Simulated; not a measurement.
**NaMo3: candidate structures**

Which of 2 starting structures gives the lowest energy for NaMo3? Each is relaxed alike.

Method: DFT PBE, scalar-relativistic, plane waves, PAW.

## (1) The starting structure

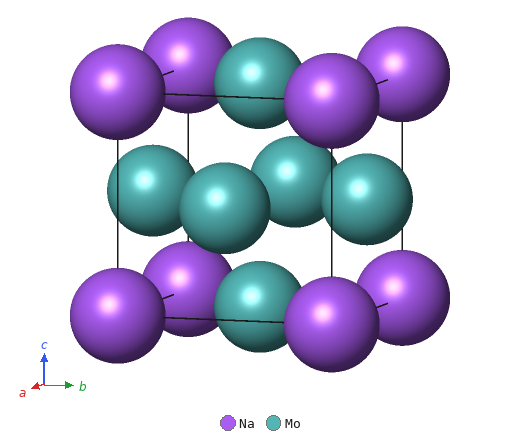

The starting structure, seen slightly off an axis (sodium purple, molybdenum teal). Atoms on the faces are drawn again on the opposite ones.

As a file:

```cif
data_structure
_symmetry_space_group_name_H-M 'P 1'
_symmetry_Int_Tables_number 1
_cell_length_a 3.9880
_cell_length_b 3.9880
_cell_length_c 3.9880
_cell_angle_alpha 90.000
_cell_angle_beta 90.000
_cell_angle_gamma 90.000
_cell_volume 63.42
loop_
_atom_site_label
_atom_site_type_symbol
_atom_site_fract_x
_atom_site_fract_y
_atom_site_fract_z
_atom_site_occupancy
Na1 Na 0.00000 0.00000 0.00000 1
Mo1 Mo 0.00000 0.50000 0.50000 1
Mo2 Mo 0.50000 0.00000 0.50000 1
Mo3 Mo 0.50000 0.50000 0.00000 1
```

This is candidate A: Cu3Au (L1_2) type (Pm-3m, No. 221).

## (2) Quick check of gap, pressure and forces (candidate A)

Input file input.yaml:

```yaml
crystal:
  lattice:
    - [3.9879596549, 0.0, 0.0]
    - [0.0, 3.9879596549, 0.0]
    - [0.0, 0.0, 3.9879596549]
  atoms:
    - { symbol: Na, position: [0.0, 0.0, 0.0] }
    - { symbol: Mo, position: [0.0, 0.5, 0.5] }
    - { symbol: Mo, position: [0.5, 0.0, 0.5] }
    - { symbol: Mo, position: [0.5, 0.5, 0.0] }
basis:
  ecutwfc: 420
kpoints:
  mp_grid: { grid: [4, 4, 4] }
hamiltonian:
  xc: pbe
scf:
  occupations: { method: gaussian, width: 0.1 }
  lower_state_search: "off"
output:
  forces: true
  stress: true
  eigenvalues: true
```

Run with:

```bash
$ dft run input.yaml --threads 1 --pin off --max-ram 2560MiB --backend cpu --events-out ev --progress --plain --runs-dir out
```

The program printed, cut to the lines that bear on the results:

```text
[...]
SCF converged after 6 iterations
Free energy (F): -16350.209856 eV
[...]
E sigma→0 (E₀):  -16350.203884 eV
Entropy (-TS):   -0.011944 eV (-2.986 meV/atom)
Fermi energy:    16.760223 eV
[...]
--- Forces (eV/Å), atoms counted from 1 ---
  atom   1  Na     0.00000000    -0.00000000    -0.00000000
  atom   2  Mo     0.00000000    -0.00000000    -0.00000000
  atom   3  Mo     0.00000000    -0.00000000    -0.00000000
  atom   4  Mo    -0.00000000    -0.00000000    -0.00000000
[...]
--- Stress (GPa, compression-positive) ---
        6.207206       0.000000      -0.000000
        0.000000       6.207206       0.000000
        0.000000       0.000000       6.207206
  P = ⅓ Tr σ = 6.2072 GPa (62.072 kbar)
--- Band table (eV; the first three rows and the last of 10) ---
[...]
```

Run time: 1.1 s. Hardware: 1 thread of Arm Neoverse V2, shared host; peak memory 0.29 GiB.

Read-out: pressure 6.2 GPa, largest force 0.00 eV/Å, gap on this mesh none (metal). With stress or forces this large, a rough relaxation on a coarse mesh goes ahead of the careful one.

## (3) A loose first relaxation (candidate A)

input.yaml, as its differences from that of step 2:

```diff
@@ -23 +23,6 @@
   eigenvalues: true
+relax:
+  adjacent_minimum: "off"
+  f_tol: 0.04
+  max_steps: 70
+  cell: { stress_tol: 0.4 }
```

Run with:

```bash
$ dft run input.yaml --threads 1 --pin off --max-ram 2560MiB --backend cpu --events-out ev --progress --plain --runs-dir out
```

The program printed:

```text
Warning: RAYON_NUM_THREADS=1 ignored (pool sized by the plan → 1); use --threads N
Engine: dft, aarch64-unknown-linux-gnu
Pseudopotentials: kind: paw
Pseudopotential: Na, paw, valence charge 9, recommended cutoff 420 eV (normal), Na.paw
Pseudopotential: Mo, paw, valence charge 14, recommended cutoff 420 eV (normal), Mo.paw
Functional definition: PBE
  parameter kappa = 0.804
  parameter beta = 0.06672455060314922
  exchange = pbe_x(kappa = kappa, mu = beta*pi^2/3)
  correlation = pbe_c(beta = beta)
Crystal: 4 atoms, lattice volume = 63.424 Å³
Basis set: ecut = 420 eV, 1237 PW (Γ), exchange–correlation on 54×54×54 points (8 copies of the dense FFT grid, shifted against one another)
Bands: 31, of which v1, the nominal top of the filled ones, is band 26 counted from 1 (25 counted from 0)
Symmetry: 48 space group operations
Space group: Pm-3m (ITA 221), of the structure as read, at distance tolerance 4.0e-5 Å
k-points: 10 of 64
Non-local potential: Na, projectors of the file, l = 0: 3, l = 1: 2, l = 2: 1
Non-local potential: Mo, projectors of the file, l = 0: 3, l = 1: 2, l = 2: 2, l = 3: 1
PAW form: soft (Blöchl's): semilocal exchange-correlation on the pseudo side does not see the compensation charge
PAW one-centre angular grid: Na, 110 points (default); XC on 64 Gauss nodes
PAW one-centre angular grid: Mo, 590 points (default); XC on 64 Gauss nodes
Initial density: superposition of atomic densities (neutral atoms: chi_scale 0, normalization atom), corrected by the library's trained network
Initial wavefunctions: pseudopotential atomic-orbital guess
Functional: x = pbe(κ = 0.804, μ = 0.2195149727645171), c = pbe(β = 0.06672455060314922)
SCF iter   1: F=—  HF=-16350.214191 eV  |F-HF|=—  |Δ(HF+E_count)|=         —  Δρ=6.21e-3  dr2=1.64e-2  ethr=1.77e-3  ⟨swp⟩=4.8  Hψ=1121  notcnv=0
preconditioner: auto → Kerker (q_TF=auto, 2.631 Å⁻¹)  [metal: Δε(μ)=0.110 eV  Ē_g=8.517 eV  σ=0.100 eV  W_gap=0.49  n_scr=18 (ndim 8)  ℏωp=23.3 eV  f_vac=0.000  D(μ)=2.59/eV (n_scr^D=18)]
SCF iter   2: F=—  HF=-16350.211021 eV  |F-HF|=—  |Δ(HF+E_count)|=   3.17e-3  Δρ=3.09e-3  dr2=4.46e-3  ethr=3.21e-5  ⟨swp⟩=2.1  Hψ=530  notcnv=0
SCF iter   3: F=—  HF=-16350.209934 eV  |F-HF|=—  |Δ(HF+E_count)|=   1.09e-3  Δρ=5.55e-4  dr2=1.61e-4  ethr=8.74e-6  ⟨swp⟩=2.3  Hψ=433  notcnv=0
SCF iter   4: F=—  HF=-16350.209921 eV  |F-HF|=—  |Δ(HF+E_count)|=   1.26e-5  Δρ=1.61e-4  dr2=1.42e-5  ethr=3.15e-7  ⟨swp⟩=2.2  Hψ=431  notcnv=0
SCF iter   5: F=—  HF=-16350.209857 eV  |F-HF|=—  |Δ(HF+E_count)|=   6.45e-5  Δρ=4.39e-5  dr2=1.39e-6  ethr=2.78e-8  ⟨swp⟩=2.1  Hψ=455  notcnv=0
SCF iter   6: F=-16350.209856 eV  HF=-16350.209856 eV  |F-HF|=1.66e-8  |Δ(HF+E_count)|=   3.25e-7  Δρ=9.57e-6  dr2=5.94e-8  ethr=1.96e-10  ⟨swp⟩=5.0  Hψ=1202  notcnv=0
SCF 1 converged in 6 iterations: F = -16350.209856 eV  dr2 = 5.94e-8
relax step   1: F+E_penalty+E_count = -16350.20985628 eV  Δ(F+E_penalty+E_count) = +0.000e0 eV  max|allowed force component| = 2.878e-29 eV/Å  Δτ_max = 0.0000 Å  P = +6.207 GPa  Ω = 63.424 Å³  (6 SCF iters, dr2 threshold 1.00e-7 eV, accepted)
Crystal: 4 atoms, lattice volume = 68.887 Å³
Basis set: ecut = 420 eV, 1357 PW (Γ), exchange–correlation on 54×54×54 points (8 copies of the dense FFT grid, shifted against one another)
Initial density: handed on by an earlier stage of this run
Initial wavefunctions: those handed on with the density
iter 1 solved again at ethr=1.53e-5 eV; its pass at ethr=3.10e-3 eV (dr2=7.78e-3 eV) is discarded
SCF iter   1: F=—  HF=-16350.185777 eV  |F-HF|=—  |Δ(HF+E_count)|=         —  Δρ=4.35e-3  dr2=7.82e-3  ethr=1.53e-5  ⟨swp⟩=1.8  Hψ=1570  notcnv=0
preconditioner: auto → Resta (q_TF=auto, 2.595 Å⁻¹)  ε∞=38.5  [insulator: Δε(μ)=0.131 eV  Ē_g=3.183 eV  σ=0.100 eV  W_gap=0.56  n_scr=18 (ndim 8)  ℏωp=19.5 eV  f_vac=0.000  D(μ)=2.14/eV (n_scr^D=18)  ε∞_Penn≈38.5]
SCF iter   2: F=—  HF=-16350.186007 eV  |F-HF|=—  |Δ(HF+E_count)|=   2.30e-4  Δρ=2.60e-3  dr2=2.68e-3  ethr=1.53e-5  ⟨swp⟩=1.2  Hψ=312  notcnv=0
SCF iter   3: F=—  HF=-16350.186480 eV  |F-HF|=—  |Δ(HF+E_count)|=   4.74e-4  Δρ=4.09e-4  dr2=7.33e-5  ethr=5.26e-6  ⟨swp⟩=2.0  Hψ=373  notcnv=0
SCF iter   4: F=—  HF=-16350.186482 eV  |F-HF|=—  |Δ(HF+E_count)|=   1.86e-6  Δρ=9.18e-5  dr2=3.21e-6  ethr=1.44e-7  ⟨swp⟩=2.0  Hψ=517  notcnv=0
iter 5 did not close the SCF: its close was put off for the readings that it lacked (scf_convergence_deferred on its scf_iter line)
SCF iter   5: F=-16350.186484 eV  HF=-16350.186484 eV  |F-HF|=2.76e-8  |Δ(HF+E_count)|=   1.56e-6  Δρ=2.17e-5  dr2=2.50e-7  ethr=6.30e-9  ⟨swp⟩=2.0  Hψ=526  notcnv=0
SCF iter   6: F=-16350.186484 eV  HF=-16350.186484 eV  |F-HF|=1.23e-9  |Δ(HF+E_count)|=   5.41e-8  Δρ=5.98e-6  dr2=2.26e-8  ethr=4.91e-10  ⟨swp⟩=2.6  Hψ=1144  notcnv=0
SCF 2 converged in 6 iterations: F = -16350.186484 eV  dr2 = 2.26e-8
relax step   2: F+E_penalty+E_count = -16350.18648365 eV  Δ(F+E_penalty+E_count) = +2.337e-2 eV  max|allowed force component| = 2.335e-29 eV/Å  Δτ_max = 0.0000 Å  P = -6.588 GPa  Ω = 68.887 Å³  energy of the carried Pulay correction = -1.139e-3 eV  (6 SCF iters, dr2 threshold 4.00e-7 eV, rejected (line search))
Crystal: 4 atoms, lattice volume = 65.962 Å³
Basis set: ecut = 420 eV, 1309 PW (Γ), exchange–correlation on 54×54×54 points (8 copies of the dense FFT grid, shifted against one another)
iter 1 solved again at ethr=4.58e-6 eV; its pass at ethr=3.10e-3 eV (dr2=2.33e-3 eV) is discarded
SCF iter   1: F=—  HF=-16350.253327 eV  |F-HF|=—  |Δ(HF+E_count)|=         —  Δρ=2.35e-3  dr2=2.35e-3  ethr=4.58e-6  ⟨swp⟩=2.3  Hψ=1654  notcnv=0
preconditioner: auto → Kerker (q_TF=auto, 2.614 Å⁻¹)  [metal: Δε(μ)=0.110 eV  Ē_g=8.308 eV  σ=0.100 eV  W_gap=0.49  n_scr=18 (ndim 8)  ℏωp=22.9 eV  f_vac=0.000  D(μ)=2.23/eV (n_scr^D=18)]
SCF iter   2: F=—  HF=-16350.253271 eV  |F-HF|=—  |Δ(HF+E_count)|=   5.52e-5  Δρ=1.41e-3  dr2=7.96e-4  ethr=4.58e-6  ⟨swp⟩=1.8  Hψ=415  notcnv=0
SCF iter   3: F=—  HF=-16350.253346 eV  |F-HF|=—  |Δ(HF+E_count)|=   7.42e-5  Δρ=2.30e-4  dr2=2.61e-5  ethr=1.56e-6  ⟨swp⟩=2.0  Hψ=384  notcnv=0
SCF iter   4: F=—  HF=-16350.253319 eV  |F-HF|=—  |Δ(HF+E_count)|=   2.64e-5  Δρ=5.20e-5  dr2=1.37e-6  ethr=5.11e-8  ⟨swp⟩=2.1  Hψ=527  notcnv=0
SCF iter   5: F=—  HF=-16350.253318 eV  |F-HF|=—  |Δ(HF+E_count)|=   1.28e-6  Δρ=1.51e-5  dr2=1.85e-7  ethr=2.69e-9  ⟨swp⟩=2.1  Hψ=528  notcnv=0
SCF iter   6: F=—  HF=-16350.253318 eV  |F-HF|=—  |Δ(HF+E_count)|=   2.46e-8  Δρ=4.26e-6  dr2=1.84e-8  ethr=3.62e-10  ⟨swp⟩=2.1  Hψ=413  notcnv=0
SCF iter   7: F=-16350.253318 eV  HF=-16350.253318 eV  |F-HF|=3.93e-10  |Δ(HF+E_count)|=   5.77e-9  Δρ=9.07e-7  dr2=8.01e-10  ethr=5.02e-12  ⟨swp⟩=4.5  Hψ=1010  notcnv=0
SCF 3 converged in 7 iterations: F = -16350.253318 eV  dr2 = 8.01e-10
relax step   3: F+E_penalty+E_count = -16350.25331790 eV  Δ(F+E_penalty+E_count) = -4.346e-2 eV  max|allowed force component| = 7.396e-30 eV/Å  Δτ_max = 0.0000 Å  P = -0.428 GPa  Ω = 65.962 Å³  energy of the carried Pulay correction = -5.411e-4 eV  (7 SCF iters, accepted)
Crystal: 4 atoms, lattice volume = 65.784 Å³
iter 1 solved again at ethr=1.73e-8 eV; its pass at ethr=3.10e-3 eV (dr2=8.81e-6 eV) is discarded
SCF iter   1: F=—  HF=-16350.253628 eV  |F-HF|=—  |Δ(HF+E_count)|=         —  Δρ=1.42e-4  dr2=7.66e-6  ethr=1.73e-8  ⟨swp⟩=3.5  Hψ=1631  notcnv=0
preconditioner: auto → Kerker (q_TF=auto, 2.615 Å⁻¹)  [metal: Δε(μ)=0.105 eV  Ē_g=8.298 eV  σ=0.100 eV  W_gap=0.47  n_scr=18 (ndim 8)  ℏωp=22.9 eV  f_vac=0.000  D(μ)=2.25/eV (n_scr^D=18)]
SCF iter   2: F=—  HF=-16350.253596 eV  |F-HF|=—  |Δ(HF+E_count)|=   3.20e-5  Δρ=8.51e-5  dr2=2.63e-6  ethr=1.50e-8  ⟨swp⟩=2.0  Hψ=383  notcnv=0
iter 3 did not close the SCF: its close was put off for the readings that it lacked (scf_convergence_deferred on its scf_iter line)
SCF iter   3: F=-16350.253596 eV  HF=-16350.253596 eV  |F-HF|=1.03e-8  |Δ(HF+E_count)|=   4.48e-7  Δρ=1.34e-5  dr2=8.04e-8  ethr=5.15e-9  ⟨swp⟩=2.0  Hψ=374  notcnv=0
iter 4 did not close the SCF: its close was put off for the readings that it lacked (scf_convergence_deferred on its scf_iter line)
SCF iter   4: F=-16350.253596 eV  HF=-16350.253596 eV  |F-HF|=6.18e-10  |Δ(HF+E_count)|=   5.42e-9  Δρ=2.99e-6  dr2=3.65e-9  ethr=1.58e-10  ⟨swp⟩=2.2  Hψ=513  notcnv=0
iter 5 did not close the SCF: its close was put off for the readings that it lacked (scf_convergence_deferred on its scf_iter line)
SCF iter   5: F=-16350.253596 eV  HF=-16350.253596 eV  |F-HF|=5.46e-11  |Δ(HF+E_count)|=   1.32e-9  Δρ=7.05e-7  dr2=2.93e-10  ethr=7.15e-12  ⟨swp⟩=2.0  Hψ=394  notcnv=0
SCF iter   6: F=-16350.253596 eV  HF=-16350.253596 eV  |F-HF|=9.09e-12  |Δ(HF+E_count)|=  1.46e-11  Δρ=2.35e-7  dr2=3.78e-11  ethr=1.00e-12  ⟨swp⟩=1.0  Hψ=729  notcnv=0
SCF 4 converged in 6 iterations: F = -16350.253596 eV  dr2 = 3.78e-11
relax step   4: F+E_penalty+E_count = -16350.25359644 eV  Δ(F+E_penalty+E_count) = -2.785e-4 eV  max|allowed force component| = 4.602e-30 eV/Å  Δτ_max = 0.0000 Å  P = -0.006 GPa  Ω = 65.784 Å³  energy of the carried Pulay correction = -5.039e-4 eV  (6 SCF iters, dr2 threshold 4.00e-7 eV, accepted)
Initial wavefunctions: pseudopotential atomic-orbital guess (no wavefunctions were taken with the density)
iter 1 solved again at ethr=2.49e-8 eV; its pass at ethr=3.10e-3 eV (dr2=1.27e-5 eV) is discarded
SCF iter   1: F=—  HF=-16350.253693 eV  |F-HF|=—  |Δ(HF+E_count)|=         —  Δρ=4.23e-4  dr2=2.80e-6  ethr=2.49e-8  ⟨swp⟩=3.1  Hψ=1910  notcnv=0
preconditioner: auto → Kerker (q_TF=auto, 2.615 Å⁻¹)  [metal: Δε(μ)=0.105 eV  Ē_g=8.297 eV  σ=0.100 eV  W_gap=0.46  n_scr=18 (ndim 8)  ℏωp=22.9 eV  f_vac=0.000  D(μ)=2.25/eV (n_scr^D=18)]
SCF iter   2: F=—  HF=-16350.253937 eV  |F-HF|=—  |Δ(HF+E_count)|=   2.44e-4  Δρ=2.15e-4  dr2=7.06e-7  ethr=5.48e-9  ⟨swp⟩=2.0  Hψ=364  notcnv=0
SCF iter   3: F=—  HF=-16350.254036 eV  |F-HF|=—  |Δ(HF+E_count)|=   9.94e-5  Δρ=6.78e-6  dr2=6.05e-9  ethr=1.39e-9  ⟨swp⟩=2.0  Hψ=520  notcnv=0
iter 4 did not close the SCF: its close was put off for the readings that it lacked (scf_convergence_deferred on its scf_iter line)
SCF iter   4: F=-16350.254036 eV  HF=-16350.254036 eV  |F-HF|=1.05e-9  |Δ(HF+E_count)|=   8.04e-8  Δρ=1.37e-6  dr2=1.91e-9  ethr=1.19e-11  ⟨swp⟩=2.0  Hψ=500  notcnv=0
iter 5 did not close the SCF: its close was put off for the readings that it lacked (scf_convergence_deferred on its scf_iter line)
SCF iter   5: F=-16350.254036 eV  HF=-16350.254036 eV  |F-HF|=1.86e-10  |Δ(HF+E_count)|=  2.27e-10  Δρ=3.72e-7  dr2=2.42e-10  ethr=3.75e-12  ⟨swp⟩=2.0  Hψ=383  notcnv=0
SCF iter   6: F=-16350.254036 eV  HF=-16350.254036 eV  |F-HF|=1.09e-11  |Δ(HF+E_count)|=  7.28e-11  Δρ=8.26e-8  dr2=9.59e-12  ethr=1.00e-12  ⟨swp⟩=2.0  Hψ=898  notcnv=0
SCF 5 converged in 6 iterations: F = -16350.254036 eV  dr2 = 9.59e-12
relax step   5: F+E_penalty+E_count = -16350.25403630 eV  Δ(F+E_penalty+E_count) = -4.399e-4 eV  max|allowed force component| = 6.722e-30 eV/Å  Δτ_max = 0.0000 Å  P = -0.009 GPa  Ω = 65.784 Å³  stress off target by 9.14e-3 GPa  SCF on the basis re-selected at this cell (its energy is not comparable with the rows above)  (6 SCF iters)
basis re-selected at this cell: Δ(F+E_penalty+E_count) = -4.399e-4 eV, ΔP = -0.003 GPa vs the last step (what re-selecting the basis moved, of the pressure what is left beyond the Pulay correction that the steps carried, after the strain that the cell walked since its last selection, with what the two solves' SCF thresholds leave and, on support functions, any second-order correction that the steps lacked; it is no measure of the basis error at this ecutwfc). This SCF's stress stands 9.14e-3 GPa from its target on what of the cell is left free (relax.cell.stress_tol is 4.00e-1 GPa) and its largest allowed force component is 6.72e-30 eV/Å (relax.f_tol is 4.00e-2 eV/Å): within both
SCF converged after 6 iterations
Free energy (F): -16350.254036 eV
Harris-Foulkes:  -16350.254036 eV  (|F-HF|=1.09e-11)
Internal energy: -16350.242781 eV  (E = F + TS)
E sigma→0 (E₀):  -16350.248409 eV
Entropy (-TS):   -0.011255 eV (-2.814 meV/atom)
Fermi energy:    16.030658 eV
--- Per-component energies (eV) ---
  E_band       = -449.079433
  E_kinetic    = 1439.713593
  E_local      = -3751.277421  (includes V_loc(G=0)·N_el)
  E_nonlocal   = 548.425575
  E_hartree    = 1259.081820
  E_xc         = -586.457452
  E_vxc        = -733.095172  (∫ρ·V_xc dr)
  E_paw        = -9867.054022  (= ΣΔE_a)
  E_vpaw       = -471.009731  (= ΣTr[D̂ρ^β])
  E_aug_tail   = 0.000088  (compensation charges beyond the density's cutoff)
  E_ewald      = -5392.674962
  E_smearing   = -0.011255  (= −TS)
  E_closure    = 0.000000  (closes the sum)
  Σ components = -16350.254036   (vs F -16350.254036, Δ=0.00e0)
--- Forces (eV/Å), atoms counted from 1 ---
  atom   1  Na     0.00000000     0.00000000    -0.00000000
  atom   2  Mo    -0.00000000    -0.00000000    -0.00000000
  atom   3  Mo     0.00000000     0.00000000    -0.00000000
  atom   4  Mo     0.00000000    -0.00000000    -0.00000000
  max |Σ_I F_I| component: 1.10e-29 eV/Å
--- Stress (GPa, compression-positive) ---
       -0.009138       0.000000      -0.000000
        0.000000      -0.009138       0.000000
       -0.000000      -0.000000      -0.009138
  P = ⅓ Tr σ = -0.0091 GPa (-0.091 kbar)
--- Band table (eV; the first three rows and the last of 10) ---
  k-point 0: bands = ["-44.7845", "-44.5849", "-44.5849", "-34.6535", "-19.1513", "-19.1513", "-19.1513", "-18.6776", "-18.6776", "-18.6776", "-18.3556", "-18.3556", "-18.3556", "-6.6235", "-6.6235", "-6.6235", "9.9029", "11.4586", "12.8439", "12.8439", "12.8439", "12.8487", "12.8487", "16.8722", "16.8722", "16.8722", "18.5956", "18.5956", "19.7031", "20.0291", "20.0291"]
  k-point 1: bands = ["-44.7591", "-44.6104", "-44.5846", "-34.6537", "-19.0883", "-19.0883", "-19.0480", "-18.7021", "-18.7021", "-18.6858", "-18.4802", "-18.3988", "-18.3988", "-6.6378", "-6.6274", "-6.6274", "10.6381", "11.9969", "12.9484", "13.0614", "13.3412", "13.3412", "13.5241", "16.4280", "16.4358", "16.4358", "17.6284", "18.0173", "18.0173", "18.1650", "18.5232"]
  k-point 2: bands = ["-44.7180", "-44.6516", "-44.5844", "-34.6540", "-19.0010", "-19.0010", "-18.8330", "-18.7518", "-18.7518", "-18.7164", "-18.6940", "-18.4410", "-18.4410", "-6.6520", "-6.6313", "-6.6313", "11.7926", "12.7545", "12.9337", "13.3375", "14.3201", "14.3201", "14.5979", "15.3648", "15.3648", "15.9406", "16.2156", "16.5668", "17.2298", "17.2298", "17.3640"]
  k-point 9: bands = ["-44.6501", "-44.6501", "-44.6501", "-34.6533", "-19.3919", "-19.1060", "-19.1060", "-19.1060", "-18.4108", "-18.4108", "-18.4108", "-18.3576", "-18.3576", "-6.6300", "-6.6300", "-6.6300", "12.1764", "12.4770", "12.4770", "12.4770", "15.1184", "15.1184", "15.1184", "16.7309", "16.7309", "16.7309", "17.5270", "17.6345", "17.6345", "17.6846", "17.6846"]
--- Relaxed structure (4 steps of the walk, 3 accepted, 1 SCFs on fresh bases) ---
  F+E_penalty+E_count = -16350.25403630 eV   max|allowed force component| = 6.722e-30 eV/Å   (the final SCF, on the basis selected at the relaxed cell)
  cell:  # Å, volume = 65.7838 Å³
    - [4.036821466428941, 6.5802606433230555e-34, -6.50001356230692e-34]
    - [6.5802606433230555e-34, 4.036821466428941, 6.419766481290786e-35]
    - [-8.024708101613481e-36, 6.419766481290786e-35, 4.036821466428941]
  atoms:
    - { symbol: Na, position: [-2.4020274902231004e-47, -6.862935686351716e-49, -3.888996888932638e-48] }
    - { symbol: Mo, position: [-1.3041421307306107e-47, 0.5, 0.5] }
    - { symbol: Mo, position: [0.5, 2.978796269397752e-48, 0.5] }
    - { symbol: Mo, position: [0.5, 0.5, 3.442520946598748e-48] }
```

Run time: 6.5 s. Hardware: 1 thread of Arm Neoverse V2, shared host; peak memory 0.31 GiB.

Relaxation path:

| step | energy from step 1 (eV/cell) | largest force component (eV/Å) | pressure (GPa) | volume (Å³) |
| --- | --- | --- | --- | --- |
| 1 | 0.0000 | 0.0000 | 6.21 | 63.42 |
| 2 | 0.0234 | 0.0000 | -6.59 | 68.89 |
| 3 | -0.0435 | 0.0000 | -0.43 | 65.96 |
| 4 | -0.0437 | 0.0000 | -0.01 | 65.78 |
| 5 | -0.0442 | 0.0000 | -0.01 | 65.78 |

Step 1 is the start. Step 5 repeats the geometry before it on a plane-wave basis chosen anew for that cell, so its energy need not be comparable with the rows above. Step 2 was tried and not accepted.

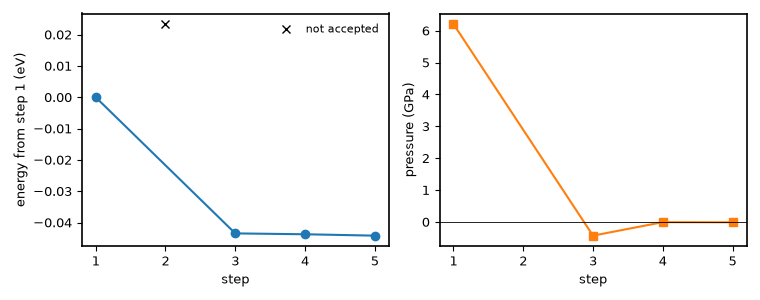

Energy and pressure along the relaxation.

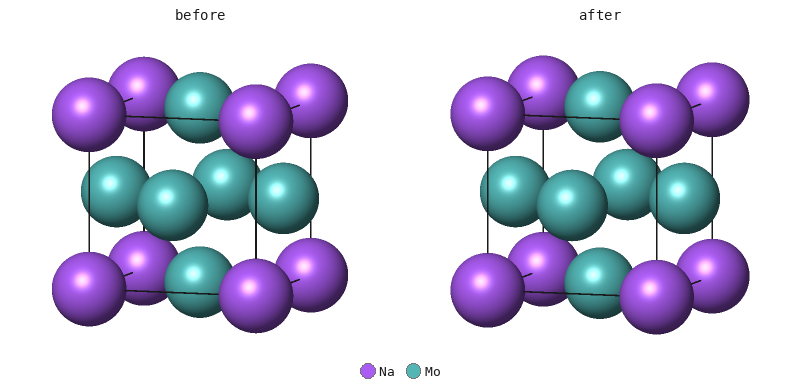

Before and after, at one scale. The change is too small to see at this scale.

|  | before | after | change |
| --- | --- | --- | --- |
| a (Å) | 3.988 | 4.037 | +1.2 % |
| b (Å) | 3.988 | 4.037 | +1.2 % |
| c (Å) | 3.988 | 4.037 | +1.2 % |
| volume (Å³/atom) | 15.86 | 16.45 | +3.7 % |
| shortest distance (Å) | 2.820 | 2.854 | +1.2 % |
| space group (0.01 Å) | Pm-3m | Pm-3m | same |

Forces and stress were held to the start's 48 operations: a distortion of lower symmetry was not tested.

[end of part 1 of 4]
